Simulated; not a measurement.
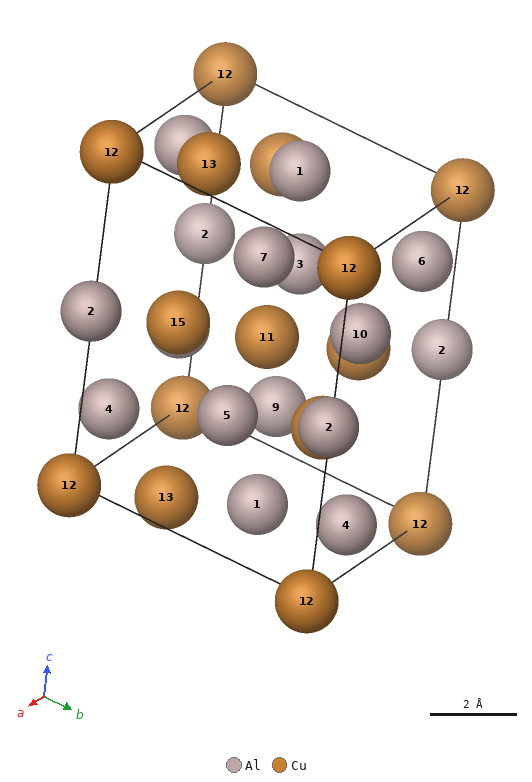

Figure 1. The structure as given in the input (spheres-only view of the cell of the calculation, seen slightly off an axis; atoms are numbered from 1 in the order of the input).

## Run report: Al$_{10}$Cu$_{7}$, geometry relaxation (part 1 of 2)

The run: geometry relaxation of Al$_{10}$Cu$_{7}$ (P1, 17 atoms in the cell). Method and program: DFT r2SCAN, scalar-relativistic, plane waves, PAW, no spin polarisation.

The structure was built on a prototype by a generator; it need not be a known phase. It belongs to a series of runs on one base structure; here: 3 of 10 Cu atoms taken out at random, relaxed further on a centred mesh. Figures and captions count atoms from 1; the log counts them from 0 in places.

The input:
```yaml
crystal:
  lattice:
    - [-2.0522051719, -5.8402860859, 0.0571219245]
    - [-2.0014052254, 1.9593642777, 5.5233620482]
    - [-4.0131126493, 3.8092920053, -5.5851127729]
  atoms:
    - { symbol: Al, position: [0.4703880484, 0.5301855819, 0.9941903386] }
    - { symbol: Al, position: [0.9966671193, 0.9893335979, 0.5078592141] }
    - { symbol: Al, position: [0.1986810977, 0.4647917114, 0.6290022503] }
    - { symbol: Al, position: [0.7321004983, 0.0003632427, 0.1574339816] }
    - { symbol: Al, position: [0.8113507244, 0.5063846429, 0.332034883] }
    - { symbol: Al, position: [0.3259746478, 0.0014460288, 0.8534026623] }
    - { symbol: Al, position: [0.7986929598, 0.5662600442, 0.8248923608] }
    - { symbol: Al, position: [0.2931363549, 0.0577681554, 0.3177828342] }
    - { symbol: Al, position: [0.1821214512, 0.436224149, 0.1879845065] }
    - { symbol: Al, position: [0.6821272393, 0.9391152431, 0.6977342605] }
    - { symbol: Cu, position: [0.5080262903, 0.4989244234, 0.4941186474] }
    - { symbol: Cu, position: [0.0160942978, 0.9985863501, 0.9935634632] }
    - { symbol: Cu, position: [0.7463933687, 0.2790149405, 0.9918895952] }
    - { symbol: Cu, position: [0.2566582987, 0.7637574916, 0.4935907432] }
    - { symbol: Cu, position: [0.7500938728, 0.2392132438, 0.5036367282] }
    - { symbol: Cu, position: [0.0509098289, 0.283230832, 0.8299420064] }
    - { symbol: Cu, position: [0.5596187242, 0.7867713702, 0.3343448062] }
  symmetry: { detect: false }
basis:
  ecutwfc: 500
kpoints:
  mp_grid: { grid: [4, 4, 3] }
hamiltonian:
  xc: r2scan
scf:
  occupations: { method: gaussian, width: 0.1 }
  lower_state_search: "off"
output:
  forces: true
  stress: true
  eigenvalues: true
relax:
  adjacent_minimum: "off"
  f_tol: 0.04
  max_steps: 25
  cell: { stress_tol: 0.3 }
```

Run on 4 threads of Intel Xeon @ 2.90GHz (Ice Lake), 192 GiB of memory available, shared host.

Launched with:
```bash
dft run input.yaml --threads 4 --pin off --max-ram 9216MiB --backend cpu --events-out ev --progress --plain --runs-dir out
```

What the program printed:
```
Engine: dft, x86_64-unknown-linux-gnu
Pseudopotentials: kind: paw
Pseudopotential: Al, paw, valence charge 3, recommended cutoff 500 eV (meta_gga), Al.paw
Pseudopotential: Cu, paw, valence charge 19, recommended cutoff 500 eV (meta_gga), Cu.paw
Functional definition: r2SCAN
  parameter k0 = 0.174
  parameter k1 = 0.065
  parameter a1 = 4.9479
  exchange = r2scan_x(k0 = k0, k1 = k1, a1 = a1)
  correlation = r2scan_c
Crystal: 17 atoms, lattice volume = 260.388 Å³
Basis set: ecut = 500 eV, 6639 PW (Γ), exchange–correlation on 192×192×240 points (64 copies of the dense FFT grid, shifted against one another)
Bands: 99, of which v1, the nominal top of the filled ones, is band 82 counted from 1 (81 counted from 0)
Symmetry: 1 space group operations
k-points: 26 of 48 (time reversal used)
Non-local potential: Al, projectors of the file, l = 0: 2, l = 1: 2, l = 2: 1
Non-local potential: Cu, projectors of the file, l = 0: 3, l = 1: 2, l = 2: 3, l = 3: 1
PAW form: soft (Blöchl's): semilocal exchange-correlation on the pseudo side does not see the compensation charge
PAW frozen core: Al, regenerated for the run's functional (the file was generated under x = pbe(κ = 0.804, μ = 0.2195149727645171), c = pbe(β = 0.06672455060314922))
PAW frozen core: Cu, regenerated for the run's functional (the file was generated under x = pbe(κ = 0.804, μ = 0.2195149727645171), c = pbe(β = 0.06672455060314922))
PAW one-centre angular grid: Al, 302 points (default); XC on 160 Gauss nodes
PAW one-centre angular grid: Cu, 590 points (default); XC on 160 Gauss nodes
Initial density: superposition of atomic densities (neutral atoms: chi_scale 0, normalization atom), corrected by the library's trained network
Initial wavefunctions: pseudopotential atomic-orbital guess
Functional: x = r2scan, c = r2scan; τ floored in thin density (d = 2e-4 eV/Å³)
SCF iter   1: F=-51823.634216 eV  HF=-51824.798074 eV  |F-HF|=1.16e0  |Δ(HF+E_count)|=         —  Δρ=2.72e-2  dr2=1.39e0  dr2_τ=5.22e-2  ethr=1.77e-3  ⟨swp⟩=7.4  Hψ=10995  notcnv=0  defer=56
preconditioner: auto → Kerker (q_TF=auto, 2.523 Å⁻¹)  [metal: Δε(μ)=0.064 eV  Ē_g=7.720 eV  σ=0.100 eV  W_gap=0.33  n_scr=72 (ndim 8)  ℏωp=23.8 eV  f_vac=0.000  D(μ)=3.64/eV (n_scr^D=14)]
SCF iter   2: F=-51824.042626 eV  HF=-51824.920063 eV  |F-HF|=8.77e-1  |Δ(HF+E_count)|=   1.22e-1  Δρ=1.94e-2  dr2=4.91e-1  dr2_τ=7.57e-3  ethr=8.55e-4  ⟨swp⟩=2.0  Hψ=4458  notcnv=0  defer=272
SCF iter   3: F=-51824.672062 eV  HF=-51824.753597 eV  |F-HF|=8.15e-2  |Δ(HF+E_count)|=   1.66e-1  Δρ=5.43e-3  dr2=1.08e-1  dr2_τ=2.48e-4  ethr=3.01e-4  ⟨swp⟩=2.0  Hψ=3834  notcnv=0  defer=272
SCF iter   4: F=-51824.729746 eV  HF=-51824.731868 eV  |F-HF|=2.12e-3  |Δ(HF+E_count)|=   2.17e-2  Δρ=1.70e-3  dr2=7.48e-3  dr2_τ=5.76e-5  ethr=6.61e-5  ⟨swp⟩=1.0  Hψ=3069  notcnv=0  defer=271
SCF iter   5: F=-51824.708306 eV  HF=-51824.737110 eV  |F-HF|=2.88e-2  |Δ(HF+E_count)|=   5.24e-3  Δρ=3.55e-3  dr2=2.33e-2  dr2_τ=1.10e-4  ethr=4.59e-6  ⟨swp⟩=2.0  Hψ=4516  notcnv=0  defer=271
SCF iter   6: F=-51824.732318 eV  HF=-51824.732995 eV  |F-HF|=6.78e-4  |Δ(HF+E_count)|=   4.11e-3  Δρ=5.53e-4  dr2=1.35e-3  dr2_τ=6.88e-6  ethr=4.59e-6  ⟨swp⟩=2.0  Hψ=4398  notcnv=0  defer=271
SCF iter   7: F=-51824.732711 eV  HF=-51824.732869 eV  |F-HF|=1.58e-4  |Δ(HF+E_count)|=   1.26e-4  Δρ=3.26e-4  dr2=3.04e-4  dr2_τ=7.84e-7  ethr=8.26e-7  ⟨swp⟩=2.1  Hψ=3710  notcnv=0  defer=271
SCF iter   8: F=-51824.732418 eV  HF=-51824.732948 eV  |F-HF|=5.30e-4  |Δ(HF+E_count)|=   7.89e-5  Δρ=4.91e-4  dr2=4.35e-4  dr2_τ=1.98e-6  ethr=1.86e-7  ⟨swp⟩=2.0  Hψ=4477  notcnv=0  defer=271
SCF iter   9: F=-51824.732874 eV  HF=-51824.732876 eV  |F-HF|=2.25e-6  |Δ(HF+E_count)|=   7.18e-5  Δρ=5.35e-5  dr2=1.34e-5  dr2_τ=4.50e-8  ethr=1.86e-7  ⟨swp⟩=2.0  Hψ=4260  notcnv=0  defer=271
SCF iter  10: F=-51824.732866 eV  HF=-51824.732869 eV  |F-HF|=3.21e-6  |Δ(HF+E_count)|=   7.54e-6  Δρ=4.26e-5  dr2=3.73e-6  dr2_τ=1.77e-8  ethr=8.25e-9  ⟨swp⟩=2.0  Hψ=3697  notcnv=0  defer=271
SCF iter  11: F=-51824.732858 eV  HF=-51824.732871 eV  |F-HF|=1.24e-5  |Δ(HF+E_count)|=   1.70e-6  Δρ=7.72e-5  dr2=9.99e-6  dr2_τ=4.97e-8  ethr=2.29e-9  ⟨swp⟩=2.0  Hψ=4426  notcnv=0  defer=271  recentre
SCF iter  12: F=-51824.732868 eV  HF=-51824.732869 eV  |F-HF|=7.12e-7  |Δ(HF+E_count)|=   1.75e-6  Δρ=1.79e-5  dr2=7.19e-7  dr2_τ=4.49e-9  ethr=2.29e-9  ⟨swp⟩=2.0  Hψ=4425  notcnv=0  defer=271
SCF iter  13: F=-51824.732869 eV  HF=-51824.732869 eV  |F-HF|=2.47e-8  |Δ(HF+E_count)|=   6.83e-8  Δρ=6.47e-6  dr2=1.04e-7  dr2_τ=1.15e-9  ethr=4.41e-10  ⟨swp⟩=2.0  Hψ=3511  notcnv=0  defer=271
SCF iter  14: F=-51824.732869 eV  HF=-51824.732869 eV  |F-HF|=3.52e-8  |Δ(HF+E_count)|=   2.69e-8  Δρ=4.13e-6  dr2=4.08e-8  dr2_τ=2.45e-10  ethr=6.13e-11  ⟨swp⟩=11.8  Hψ=11375  notcnv=0
SCF 1 converged in 14 iterations: F = -51824.732869 eV  dr2 = 4.08e-8
  greatest PAW one-centre occupation: 1.000 electrons in one spin orbital (limit 2), on the Cu atom at site 14 (counted from 0), in its partial waves of l = 0
relax step   1: F+E_penalty+E_count = -51824.73286877 eV  Δ(F+E_penalty+E_count) = +0.000e0 eV  max|allowed force component| = 1.784e-1 eV/Å  Δτ_max = 0.0000 Å  P = -0.094 GPa  Ω = 260.388 Å³  (14 SCF iters, dr2 threshold 1.00e-7 eV, accepted)
Crystal: 17 atoms, lattice volume = 260.221 Å³
Basis set: ecut = 500 eV, 6637 PW (Γ), exchange–correlation on 192×192×240 points (64 copies of the dense FFT grid, shifted against one another)
Initial density: handed on by an earlier stage of this run
Initial wavefunctions: those handed on with the density
iter 1 solved again at ethr=3.99e-6 eV; its pass at ethr=3.10e-3 eV (dr2=6.51e-3 eV) is discarded
SCF iter   1: F=-51824.773187 eV  HF=-51824.739577 eV  |F-HF|=3.36e-2  |Δ(HF+E_count)|=         —  Δρ=1.62e-3  dr2=6.58e-3  dr2_τ=3.85e-2  ethr=3.99e-6  ⟨swp⟩=2.6  Hψ=11749  notcnv=0  defer=1
preconditioner: auto → Kerker (q_TF=auto, 2.524 Å⁻¹)  [metal: Δε(μ)=0.049 eV  Ē_g=7.515 eV  σ=0.100 eV  W_gap=0.26  n_scr=74 (ndim 8)  ℏωp=23.8 eV  f_vac=0.000  D(μ)=3.62/eV (n_scr^D=12)]
SCF iter   2: F=-51824.775929 eV  HF=-51824.777879 eV  |F-HF|=1.95e-3  |Δ(HF+E_count)|=   3.83e-2  Δρ=1.05e-3  dr2=3.96e-3  dr2_τ=2.48e-5  ethr=3.99e-6  ⟨swp⟩=2.0  Hψ=4817  notcnv=0
SCF iter   3: F=-51824.775918 eV  HF=-51824.777784 eV  |F-HF|=1.87e-3  |Δ(HF+E_count)|=   9.51e-5  Δρ=1.01e-3  dr2=2.08e-3  dr2_τ=1.24e-5  ethr=2.43e-6  ⟨swp⟩=2.0  Hψ=3777  notcnv=0
SCF iter   4: F=-51824.776358 eV  HF=-51824.777736 eV  |F-HF|=1.38e-3  |Δ(HF+E_count)|=   4.72e-5  Δρ=7.83e-4  dr2=1.11e-3  dr2_τ=1.43e-5  ethr=1.27e-6  ⟨swp⟩=2.0  Hψ=4736  notcnv=0
SCF iter   5: F=-51824.777381 eV  HF=-51824.777527 eV  |F-HF|=1.46e-4  |Δ(HF+E_count)|=   2.09e-4  Δρ=2.67e-4  dr2=1.42e-4  dr2_τ=1.03e-6  ethr=6.81e-7  ⟨swp⟩=2.0  Hψ=3168  notcnv=0
SCF iter   6: F=-51824.777443 eV  HF=-51824.777514 eV  |F-HF|=7.10e-5  |Δ(HF+E_count)|=   1.31e-5  Δρ=1.75e-4  dr2=6.64e-5  dr2_τ=3.55e-7  ethr=8.72e-8  ⟨swp⟩=2.0  Hψ=3711  notcnv=0
SCF iter   7: F=-51824.777504 eV  HF=-51824.777505 eV  |F-HF|=6.34e-7  |Δ(HF+E_count)|=   9.38e-6  Δρ=3.30e-5  dr2=4.09e-6  dr2_τ=1.72e-8  ethr=4.08e-8  ⟨swp⟩=2.0  Hψ=3646  notcnv=0
SCF iter   8: F=-51824.777497 eV  HF=-51824.777507 eV  |F-HF|=1.07e-5  |Δ(HF+E_count)|=   2.37e-6  Δρ=6.99e-5  dr2=8.60e-6  dr2_τ=4.22e-8  ethr=1.04e-9  ⟨swp⟩=8.7  Hψ=11388  notcnv=0
SCF iter   9: F=-51824.777506 eV  HF=-51824.777506 eV  |F-HF|=6.90e-8  |Δ(HF+E_count)|=   1.49e-6  Δρ=9.72e-6  dr2=2.68e-7  dr2_τ=2.45e-9  ethr=1.04e-9  ⟨swp⟩=2.0  Hψ=9411  notcnv=0
SCF 2 converged in 9 iterations: F = -51824.777506 eV  dr2 = 2.68e-7
relax step   2: F+E_penalty+E_count = -51824.77750570 eV  Δ(F+E_penalty+E_count) = -4.464e-2 eV  max|allowed force component| = 9.069e-2 eV/Å  Δτ_max = 0.0375 Å  P = -0.075 GPa  Ω = 260.221 Å³  energy of the carried Pulay correction = +3.363e-5 eV  (9 SCF iters, dr2 threshold 1.70e-6 eV, accepted)
Crystal: 17 atoms, lattice volume = 259.788 Å³
Basis set: ecut = 500 eV, 6619 PW (Γ), exchange–correlation on 192×192×240 points (64 copies of the dense FFT grid, shifted against one another)
iter 1 solved again at ethr=4.12e-6 eV; its pass at ethr=3.10e-3 eV (dr2=6.72e-3 eV) is discarded
SCF iter   1: F=-51824.788692 eV  HF=-51824.764250 eV  |F-HF|=2.44e-2  |Δ(HF+E_count)|=         —  Δρ=1.63e-3  dr2=6.80e-3  dr2_τ=3.12e-2  ethr=4.12e-6  ⟨swp⟩=2.5  Hψ=11710  notcnv=0
preconditioner: auto → Kerker (q_TF=auto, 2.524 Å⁻¹)  [metal: Δε(μ)=0.026 eV  Ē_g=7.529 eV  σ=0.100 eV  W_gap=0.15  n_scr=72 (ndim 8)  ℏωp=23.8 eV  f_vac=0.000  D(μ)=3.54/eV (n_scr^D=12)]
SCF iter   2: F=-51824.791095 eV  HF=-51824.793340 eV  |F-HF|=2.25e-3  |Δ(HF+E_count)|=   2.91e-2  Δρ=1.08e-3  dr2=3.87e-3  dr2_τ=3.11e-5  ethr=4.12e-6  ⟨swp⟩=2.0  Hψ=4802  notcnv=0
SCF iter   3: F=-51824.791230 eV  HF=-51824.793274 eV  |F-HF|=2.04e-3  |Δ(HF+E_count)|=   6.56e-5  Δρ=1.04e-3  dr2=2.37e-3  dr2_τ=1.21e-5  ethr=2.37e-6  ⟨swp⟩=2.0  Hψ=3822  notcnv=0
SCF iter   4: F=-51824.792612 eV  HF=-51824.793026 eV  |F-HF|=4.14e-4  |Δ(HF+E_count)|=   2.49e-4  Δρ=4.46e-4  dr2=4.03e-4  dr2_τ=1.40e-5  ethr=1.45e-6  ⟨swp⟩=2.0  Hψ=4614  notcnv=0
SCF iter   5: F=-51824.792918 eV  HF=-51824.792977 eV  |F-HF|=5.90e-5  |Δ(HF+E_count)|=   4.86e-5  Δρ=1.93e-4  dr2=7.65e-5  dr2_τ=5.13e-7  ethr=2.47e-7  ⟨swp⟩=2.0  Hψ=3344  notcnv=0
SCF iter   6: F=-51824.792926 eV  HF=-51824.792976 eV  |F-HF|=5.00e-5  |Δ(HF+E_count)|=   1.38e-6  Δρ=1.47e-4  dr2=4.98e-5  dr2_τ=2.65e-7  ethr=4.69e-8  ⟨swp⟩=2.0  Hψ=4550  notcnv=0
SCF iter   7: F=-51824.792967 eV  HF=-51824.792970 eV  |F-HF|=3.84e-6  |Δ(HF+E_count)|=   5.12e-6  Δρ=4.84e-5  dr2=6.83e-6  dr2_τ=3.81e-8  ethr=3.05e-8  ⟨swp⟩=2.5  Hψ=3875  notcnv=0
SCF iter   8: F=-51824.792965 eV  HF=-51824.792972 eV  |F-HF|=7.56e-6  |Δ(HF+E_count)|=   1.63e-6  Δρ=5.96e-5  dr2=6.32e-6  dr2_τ=3.06e-8  ethr=4.19e-9  ⟨swp⟩=2.0  Hψ=3909  notcnv=0
SCF iter   9: F=-51824.792971 eV  HF=-51824.792971 eV  |F-HF|=1.29e-8  |Δ(HF+E_count)|=   1.05e-6  Δρ=8.74e-6  dr2=2.78e-7  dr2_τ=1.94e-9  ethr=4.79e-10  ⟨swp⟩=6.1  Hψ=11321  notcnv=0
SCF 3 converged in 9 iterations: F = -51824.792971 eV  dr2 = 2.78e-7
relax step   3: F+E_penalty+E_count = -51824.79297104 eV  Δ(F+E_penalty+E_count) = -1.547e-2 eV  max|allowed force component| = 6.609e-2 eV/Å  Δτ_max = 0.0315 Å  P = +0.036 GPa  Ω = 259.788 Å³  energy of the carried Pulay correction = +1.208e-4 eV  (9 SCF iters, dr2 threshold 7.80e-7 eV, accepted)
Crystal: 17 atoms, lattice volume = 259.617 Å³
iter 1 solved again at ethr=2.32e-6 eV; its pass at ethr=3.10e-3 eV (dr2=3.78e-3 eV) is discarded
SCF iter   1: F=-51824.792990 eV  HF=-51824.765028 eV  |F-HF|=2.80e-2  |Δ(HF+E_count)|=         —  Δρ=1.49e-3  dr2=3.82e-3  dr2_τ=3.69e-2  ethr=2.32e-6  ⟨swp⟩=2.0  Hψ=11120  notcnv=0
preconditioner: auto → Kerker (q_TF=auto, 2.525 Å⁻¹)  [metal: Δε(μ)=0.049 eV  Ē_g=7.532 eV  σ=0.100 eV  W_gap=0.27  n_scr=72 (ndim 8)  ℏωp=23.8 eV  f_vac=0.000  D(μ)=3.51/eV (n_scr^D=12)]
SCF iter   2: F=-51824.794940 eV  HF=-51824.796277 eV  |F-HF|=1.34e-3  |Δ(HF+E_count)|=   3.12e-2  Δρ=9.22e-4  dr2=2.56e-3  dr2_τ=2.69e-5  ethr=2.32e-6  ⟨swp⟩=2.0  Hψ=4801  notcnv=0
SCF iter   3: F=-51824.794959 eV  HF=-51824.796060 eV  |F-HF|=1.10e-3  |Δ(HF+E_count)|=   2.17e-4  Δρ=7.75e-4  dr2=1.26e-3  dr2_τ=7.44e-6  ethr=1.57e-6  ⟨swp⟩=2.0  Hψ=3743  notcnv=0
SCF iter   4: F=-51824.794437 eV  HF=-51824.796207 eV  |F-HF|=1.77e-3  |Δ(HF+E_count)|=   1.48e-4  Δρ=8.91e-4  dr2=1.37e-3  dr2_τ=1.55e-5  ethr=7.74e-7  ⟨swp⟩=2.0  Hψ=4696  notcnv=0
SCF iter   5: F=-51824.795668 eV  HF=-51824.795976 eV  |F-HF|=3.08e-4  |Δ(HF+E_count)|=   2.32e-4  Δρ=3.71e-4  dr2=2.47e-4  dr2_τ=2.33e-6  ethr=7.74e-7  ⟨swp⟩=2.6  Hψ=3635  notcnv=0
SCF iter   6: F=-51824.795829 eV  HF=-51824.795920 eV  |F-HF|=9.04e-5  |Δ(HF+E_count)|=   5.62e-5  Δρ=2.04e-4  dr2=7.23e-5  dr2_τ=4.21e-7  ethr=1.51e-7  ⟨swp⟩=2.0  Hψ=4444  notcnv=0
SCF iter   7: F=-51824.795905 eV  HF=-51824.795906 eV  |F-HF|=1.10e-6  |Δ(HF+E_count)|=   1.36e-5  Δρ=2.90e-5  dr2=2.56e-6  dr2_τ=1.48e-8  ethr=4.44e-8  ⟨swp⟩=2.0  Hψ=3478  notcnv=0
SCF iter   8: F=-51824.795902 eV  HF=-51824.795907 eV  |F-HF|=4.72e-6  |Δ(HF+E_count)|=   9.01e-7  Δρ=4.77e-5  dr2=3.85e-6  dr2_τ=2.01e-8  ethr=1.57e-9  ⟨swp⟩=2.0  Hψ=4264  notcnv=0
SCF iter   9: F=-51824.795906 eV  HF=-51824.795906 eV  |F-HF|=1.41e-7  |Δ(HF+E_count)|=   6.67e-7  Δρ=9.37e-6  dr2=2.11e-7  dr2_τ=1.79e-9  ethr=1.67e-10  ⟨swp⟩=5.4  Hψ=11463  notcnv=0
SCF 4 converged in 9 iterations: F = -51824.795906 eV  dr2 = 2.11e-7
relax step   4: F+E_penalty+E_count = -51824.79590613 eV  Δ(F+E_penalty+E_count) = -2.935e-3 eV  max|allowed force component| = 1.952e-2 eV/Å  Δτ_max = 0.0246 Å  P = +0.030 GPa  Ω = 259.617 Å³  energy of the carried Pulay correction = +1.554e-4 eV  (9 SCF iters, dr2 threshold 2.73e-7 eV, accepted)
Initial wavefunctions: pseudopotential atomic-orbital guess (no wavefunctions were taken with the density)
iter 1 solved again at ethr=6.37e-7 eV; its pass at ethr=3.10e-3 eV (dr2=1.04e-3 eV) is discarded
SCF iter   1: F=-51824.795802 eV  HF=-51824.795575 eV  |F-HF|=2.27e-4  |Δ(HF+E_count)|=         —  Δρ=9.41e-5  dr2=8.33e-7  dr2_τ=9.42e-7  ethr=6.37e-7  ⟨swp⟩=3.0  Hψ=18032  notcnv=0
eigensolver tolerance schedule: the retry pair's looser diagonalisation over-reported the residual by 1245.33 of it (diagonalisation noise at 0.34 of the residual, at the tolerance the schedule requests for it); recorded, not acted on — ethr = c·dr2/N_el stays at c = 1.0e-1
preconditioner: auto → Kerker (q_TF=auto, 2.525 Å⁻¹)  [metal: Δε(μ)=0.050 eV  Ē_g=7.534 eV  σ=0.100 eV  W_gap=0.27  n_scr=72 (ndim 8)  ℏωp=23.8 eV  f_vac=0.000  D(μ)=3.50/eV (n_scr^D=12)]
SCF iter   2: F=-51824.795809 eV  HF=-51824.795749 eV  |F-HF|=6.00e-5  |Δ(HF+E_count)|=   1.74e-4  Δρ=4.86e-5  dr2=3.57e-7  dr2_τ=9.74e-7  ethr=5.11e-10  ⟨swp⟩=2.1  Hψ=3977  notcnv=0
SCF iter   3: F=-51824.795809 eV  HF=-51824.795799 eV  |F-HF|=9.55e-6  |Δ(HF+E_count)|=   5.03e-5  Δρ=2.46e-5  dr2=4.21e-7  dr2_τ=1.65e-7  ethr=2.19e-10  ⟨swp⟩=2.0  Hψ=4667  notcnv=0
SCF iter   4: F=-51824.795809 eV  HF=-51824.795809 eV  |F-HF|=5.28e-8  |Δ(HF+E_count)|=   9.93e-6  Δρ=2.49e-6  dr2=1.64e-8  dr2_τ=1.00e-9  ethr=2.19e-10  ⟨swp⟩=2.0  Hψ=3965  notcnv=0
SCF iter   5: F=-51824.795809 eV  HF=-51824.795809 eV  |F-HF|=2.66e-9  |Δ(HF+E_count)|=   4.77e-8  Δρ=3.26e-6  dr2=1.88e-8  dr2_τ=2.77e-10  ethr=3.75e-12  ⟨swp⟩=7.0  Hψ=9929  notcnv=0
SCF iter   6: F=-51824.795809 eV  HF=-51824.795809 eV  |F-HF|=2.16e-9  |Δ(HF+E_count)|=   9.34e-9  Δρ=9.27e-7  dr2=1.91e-9  dr2_τ=1.03e-10  ethr=3.75e-12  ⟨swp⟩=2.6  Hψ=8781  notcnv=0
SCF 5 converged in 6 iterations: F = -51824.795809 eV  dr2 = 1.91e-9
relax step   5: F+E_penalty+E_count = -51824.79580901 eV  Δ(F+E_penalty+E_count) = +9.712e-5 eV  max|allowed force component| = 1.945e-2 eV/Å  Δτ_max = 0.0000 Å  P = +0.029 GPa  Ω = 259.617 Å³  stress off target by 7.54e-2 GPa  SCF on the basis re-selected at this cell (its energy is not comparable with the rows above)  (6 SCF iters)
```

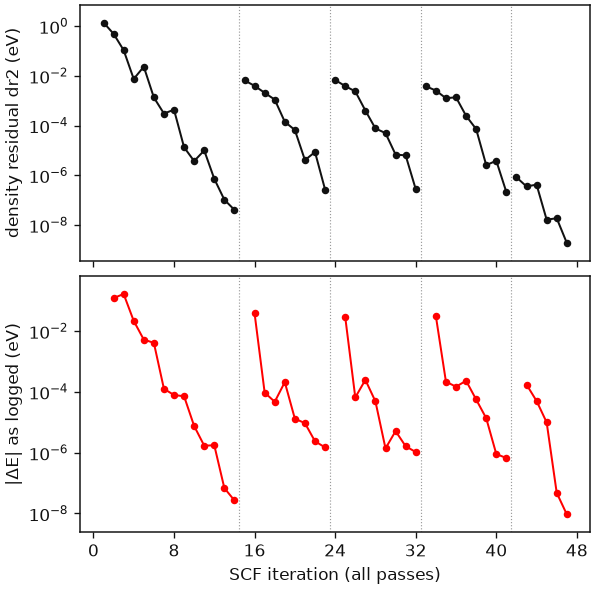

Figure 2. Convergence of the self-consistent field: density residual dr2 and size of the energy change against the SCF iteration. The dotted lines part the SCF passes of the relaxation: geometry steps, rejected trials and re-solves on a re-selected basis. The 5 passes take 6 to 14 iterations each, 47 in all.

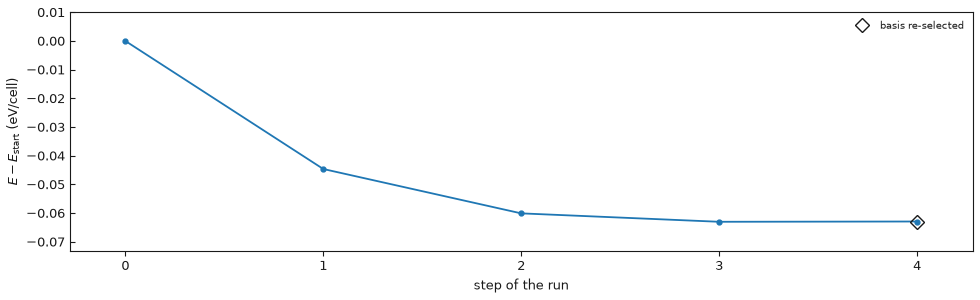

Figure 3. Progress of the relaxation, step by step (the first geometry is step 0 here and step 1 in the log).

The r2SCAN cell relaxation behind this (17 atoms in its input) needed 3.1 min on 4 threads of Intel Xeon Platinum 8375C (Ice Lake). The machine was shared, and the program was a development build.
